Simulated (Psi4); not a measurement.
**Run report: C3H7NSi, single-point calculation**

C3H7NSi, computed with HF/def2-TZVP, RHF (Psi4 1.11).

The geometry comes from this level: PBE0-D4/def2-TZVP.

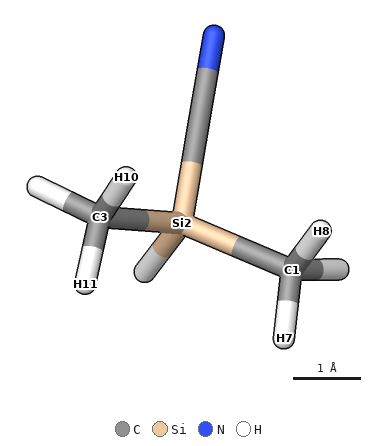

Fig. 1: The input geometry (stick view, seen at a tilt; atoms are numbered from 1 in the order of the input). Bond lengths as drawn: C–H 1.09 Å, C–N 1.15 Å, C–Si 1.86 Å and H–Si 1.48 Å.

## Input file (c3h7nsi.in)
```
memory 1.6 GB

molecule {
  C     -1.574000    -0.409500    -0.327500
  Si    -0.024600     0.197700     0.504300
  C      1.505800    -0.728400    -0.007000
  C      0.209700     1.980000     0.019500
  N      0.355600     3.077000    -0.301300
  H     -2.437600     0.188700    -0.030400
  H     -1.768300    -1.449400    -0.053100
  H     -1.478200    -0.354800    -1.414200
  H     -0.176500     0.213800     1.980900
  H      1.646700    -0.678600    -1.089000
  H      1.425000    -1.780000     0.279500
  H      2.393700    -0.311700     0.472400
  units angstrom
  symmetry c1
}

set {
  basis def2-TZVP
  reference rhf
  scf_type df
  guess sadno
}

result = energy('hf')
print_variables()
```

Run on 1 thread of Intel Xeon (Granite Rapids), 176 GiB of memory available, shared host.

Run as:
```bash
psi4 -n 1 c3h7nsi.in c3h7nsi.out
```

## Log
```
Psi4 1.11 release

   => Loading Basis Set <=

    Name: DEF2-TZVP
    Role: ORBITAL
    Keyword: BASIS

         ---------------------------------------------------------
                                   SCF
                              RHF Reference
                        1 Threads,   1525 MiB Core
         ---------------------------------------------------------

  ==> Geometry <==

    Molecular point group: c1
    Full point group: C1

    Geometry (in Angstrom), charge = 0, multiplicity = 1:

       Center              X                  Y                   Z               Mass
    ------------   -----------------  -----------------  -----------------  -----------------
         C           -1.639749197551    -1.050638293866    -0.401080262132    12.000000000000
         SI          -0.090349197551    -0.443438293866     0.430719737868    27.976926534650
         C            1.440050802449    -1.369538293866    -0.080580262132    12.000000000000
         C            0.143950802449     1.338861706134    -0.054080262132    12.000000000000
         N            0.289850802449     2.435861706134    -0.374880262132    14.003074004430
         H           -2.503349197551    -0.452438293866    -0.103980262132     1.007825032230
         H           -1.834049197551    -2.090538293866    -0.126680262132     1.007825032230
         H           -1.543949197551    -0.995938293866    -1.487780262132     1.007825032230
         H           -0.242249197551    -0.427338293866     1.907319737868     1.007825032230
         H            1.580950802449    -1.319738293866    -1.162580262132     1.007825032230
         H            1.359250802449    -2.421138293866     0.205919737868     1.007825032230
         H            2.327950802449    -0.952838293866     0.398819737868     1.007825032230

  Running in c1 symmetry.

  Rotational constants: A =      0.17616  B =      0.09508  C =      0.06953 [cm^-1]
  Rotational constants: A =   5281.11948  B =   2850.41466  C =   2084.35326 [MHz]
  Nuclear repulsion =  203.127526415347944

  Charge       = 0
  Multiplicity = 1
  Electrons    = 46
  Nalpha       = 23
  Nbeta        = 23

  ==> Algorithm <==

  SCF Algorithm Type is DF.
  DIIS enabled.
  MOM disabled.
  Fractional occupation disabled.
  Guess Type is SADNO.
  Energy threshold   = 1.00e-06
  Density threshold  = 1.00e-06
  Integral threshold = 1.00e-12

  ==> Primary Basis <==

  Basis Set: DEF2-TZVP
    Blend: DEF2-TZVP
    Number of shells: 85
    Number of basis functions: 203
    Number of Cartesian functions: 228
    Spherical Harmonics?: true
    Max angular momentum: 3

   => Loading Basis Set <=

    Name: (DEF2-TZVP AUX)
    Role: JKFIT
    Keyword: DF_BASIS_SCF

  ==> Integral Setup <==

  DFHelper Memory: AOs need 0.176 GiB; user supplied 1.118 GiB.
  SCF_SUBTYPE=INCORE selected. In-core MEM_DF algorithm will be used.
  Using in-core AOs.

  ==> MemDFJK: Density-Fitted J/K Matrices <==

    J tasked:                   Yes
    K tasked:                   Yes
    wK tasked:                   No
    Memory [MiB]:              1144
    Algorithm:                 Core
    Schwarz Cutoff:           1E-12
    Mask sparsity (%):       3.5138
    Fitting Condition:        1E-10

   => Auxiliary Basis Set <=

  Basis Set: (DEF2-TZVP AUX)
    Blend: DEF2-UNIVERSAL-JKFIT
    Number of shells: 180
    Number of basis functions: 556
    Number of Cartesian functions: 655
    Spherical Harmonics?: true
    Max angular momentum: 4

  Minimum eigenvalue in the overlap matrix is 4.8316497902E-04.
  Reciprocal condition number of the overlap matrix is 6.3725255898E-05.
    Using symmetric orthogonalization.

  ==> Pre-Iterations <==

   -------------------------------------------------------
    Irrep   Nso     Nmo     Nalpha   Nbeta   Ndocc  Nsocc
   -------------------------------------------------------
     A        203     203      23      23      23       0
   -------------------------------------------------------
    Total     203     203      23      23      23       0
   -------------------------------------------------------

  ==> Iterations <==

                           Total Energy        Delta E     RMS |[F,P]|

   @DF-RHF iter   1:  -459.36905046244277   -4.59369e+02   9.25748e-03 DIIS/ADIIS
   @DF-RHF iter   2:  -460.82272284890087   -1.45367e+00   4.19551e-03 DIIS/ADIIS
   @DF-RHF iter   3:  -461.09994753596021   -2.77225e-01   1.89617e-03 DIIS/ADIIS
   @DF-RHF iter   4:  -461.16280818731519   -6.28607e-02   5.00930e-04 DIIS/ADIIS
   @DF-RHF iter   5:  -461.16815949610276   -5.35131e-03   1.06183e-04 DIIS/ADIIS
   @DF-RHF iter   6:  -461.16865886497317   -4.99369e-04   2.49164e-05 DIIS
   @DF-RHF iter   7:  -461.16868262635649   -2.37614e-05   5.60194e-06 DIIS
   @DF-RHF iter   8:  -461.16868411717752   -1.49082e-06   1.22920e-06 DIIS
   @DF-RHF iter   9:  -461.16868420683471   -8.96572e-08   4.94703e-07 DIIS
  Energy and wave function converged.

  ==> Post-Iterations <==

    Orbital Energies [Eh]
    ---------------------

    Doubly Occupied:

       1A    -68.799168     2A    -15.574174     3A    -11.244573
       4A    -11.225337     5A    -11.225319     6A     -6.148615
       7A     -4.255817     8A     -4.254765     9A     -4.254507
      10A     -1.213008    11A     -0.985914    12A     -0.952463
      13A     -0.762661    14A     -0.617480    15A     -0.591495
      16A     -0.577944    17A     -0.572044    18A     -0.569182
      19A     -0.524450    20A     -0.497510    21A     -0.490778
      22A     -0.457134    23A     -0.453398

    Virtual:

      24A      0.108302    25A      0.114960    26A      0.140877
      27A      0.159524    28A      0.174461    29A      0.178680
      30A      0.198310    31A      0.203833    32A      0.210854
      33A      0.223618    34A      0.224113    35A      0.253035
      36A      0.269715    37A      0.303837    38A      0.313137
      39A      0.320103    40A      0.349288    41A      0.356890
      42A      0.395584    43A      0.406401    44A      0.406812
      45A      0.421967    46A      0.442414    47A      0.457461
      48A      0.478084    49A      0.492550    50A      0.508917
      51A      0.512806    52A      0.525927    53A      0.556936
      54A      0.561858    55A      0.606855    56A      0.627046
      57A      0.631314    58A      0.651232    59A      0.665484
      60A      0.674273    61A      0.691054    62A      0.718998
      63A      0.720035    64A      0.743252    65A      0.760044
      66A      0.832888    67A      0.855788    68A      0.903041
      69A      0.903842    70A      0.914342    71A      1.007603
      72A      1.016802    73A      1.034985    74A      1.045134
      75A      1.111800    76A      1.121892    77A      1.161103
      78A      1.165148    79A      1.201389    80A      1.207208
      81A      1.228498    82A      1.281854    83A      1.304385
      84A      1.324579    85A      1.342971    86A      1.380217
      87A      1.397046    88A      1.445195    89A      1.469439
      90A      1.495074    91A      1.532131    92A      1.577967
      93A      1.578034    94A      1.603898    95A      1.636057
      96A      1.666724    97A      1.702529    98A      1.706445
      99A      1.735366   100A      1.752660   101A      1.786855
     102A      1.789921   103A      1.796420   104A      1.802127
     105A      1.809484   106A      1.863468   107A      1.864574
     108A      1.883889   109A      1.891648   110A      1.905623
     111A      2.018729   112A      2.042990   113A      2.059436
     114A      2.157665   115A      2.161160   116A      2.181465
     117A      2.241166   118A      2.251627   119A      2.276089
     120A      2.314691   121A      2.330678   122A      2.343343
     123A      2.416370   124A      2.448151   125A      2.507001
     126A      2.548678   127A      2.586745   128A      2.628036
     129A      2.657875   130A      2.660746   131A      2.664771
     132A      2.695473   133A      2.718071   134A      2.739498
     135A      2.818767   136A      2.847212   137A      2.855290
     138A      2.864692   139A      2.879659   140A      2.894814
     141A      2.913982   142A      2.943854   143A      2.962335
     144A      2.975976   145A      3.041579   146A      3.117357
     147A      3.155324   148A      3.185488   149A      3.211030
     150A      3.225323   151A      3.344123   152A      3.355103
     153A      3.417874   154A      3.431486   155A      3.443438
     156A      3.458256   157A      3.498453   158A      3.571921
     159A      3.587976   160A      3.588289   161A      3.594556
     162A      3.633945   163A      3.634281   164A      3.667497
     165A      3.691167   166A      3.701535   167A      3.757475
     168A      3.804129   169A      3.825004   170A      3.865712
     171A      3.896977   172A      3.925035   173A      3.931688
     174A      3.932787   175A      3.949626   176A      3.973542
     177A      4.346007   178A      4.346042   179A      4.587779
     180A      4.605556   181A      4.621854   182A      4.621943
     183A      4.636348   184A      4.736383   185A      4.745001
     186A      4.911342   187A      4.915044   188A      5.023225
     189A      5.023500   190A      5.396843   191A      5.409638
     192A      5.906296   193A      5.932882   194A      5.939013
     195A      6.290979   196A      6.882481   197A      7.160111
     198A      7.236048   199A     12.601882   200A     23.318571
     201A     23.335402   202A     23.761258   203A     33.347489

    Final Occupation by Irrep:
              A
    DOCC [    23 ]
    NA   [    23 ]
    NB   [    23 ]

  @DF-RHF Final Energy:  -461.16868420683471

   => Energetics <=

    Nuclear Repulsion Energy =            203.1275264153479441
    One-Electron Energy =               -1036.0970841473222208
    Two-Electron Energy =                 371.8008735251395933
    Total Energy =                       -461.1686842068347119

Computation Completed

Properties will be evaluated at   0.000000,   0.000000,   0.000000 [a0]

Properties computed using the SCF density matrix

 Multipole Moments:

 ------------------------------------------------------------------------------------
     Multipole            Electronic (a.u.)      Nuclear  (a.u.)        Total (a.u.)
 ------------------------------------------------------------------------------------

 L = 1.  Multiply by 2.5417464519 to convert [e a0] to [Debye]
 Dipole X            :          0.6114949           -0.8047646           -0.1932697
 Dipole Y            :          6.4338680           -8.1351982           -1.7013303
 Dipole Z            :          0.5112995           -0.3354114            0.1758881
 Magnitude           :                                                    1.7212828

 ------------------------------------------------------------------------------------

	total time  =          2 seconds =       0.03 minutes

  Variable Map:
  ----------------------------------------------------------------------------
  "CURRENT ENERGY"           =>    -461.168684206835
  "CURRENT REFERENCE ENERGY" =>    -461.168684206835
  "DD SOLVATION ENERGY"      =>       0.000000000000
  "HF KINETIC ENERGY"        =>     460.999063854663
  "HF POTENTIAL ENERGY"      =>    -922.167748061497
  "HF TOTAL ENERGY"          =>    -461.168684206835
  "HF VIRIAL RATIO"          =>       2.000367940774
  "NUCLEAR REPULSION ENERGY" =>     203.127526415348
  "ONE-ELECTRON ENERGY"      =>   -1036.097084147322
  "PCM POLARIZATION ENERGY"  =>       0.000000000000
  "PE ENERGY"                =>       0.000000000000
  "SCF ITERATION ENERGY"     =>    -461.168684206835
  "SCF ITERATIONS"           =>       9.000000000000
  "SCF TOTAL ENERGY"         =>    -461.168684206835
  "TWO-ELECTRON ENERGY"      =>     371.800873525140

  Array Variable Map:
  ----------------------------------------------------------------------------
  "CURRENT DIPOLE"           =>      -0.193269723685 ... 0.175888101732 1 by 3
  "SCF DIPOLE"               =>      -0.193269723685 ... 0.175888101732 1 by 3
  "SCF TOTAL ENERGIES"       =>    -459.369050462443 ... -461.168684206835 1 by 9

    Psi4 run time: 0:00:02.22
```

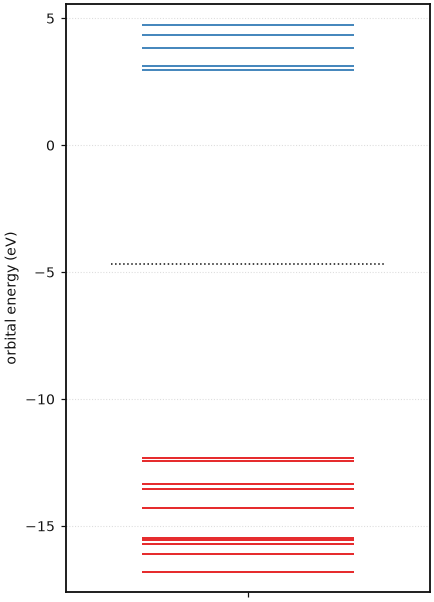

Fig. 2: Orbital energies near the frontier; the dotted line parts filled from empty levels, and levels within 0.02 eV of each other stand side by side. Highest filled −12.34 eV, lowest empty 2.95 eV, 15.29 eV apart.

## Results in brief

| quantity | value |
| --- | --- |
| outcome | converged |
| total energy | −461.168684 hartree |
| basis functions | 203 |
| HOMO | −12.34 eV |
| LUMO | 2.95 eV |
| dipole moment | 4.38 D |
| wall time | 3.3 s |
| peak memory | 0.42 GiB |
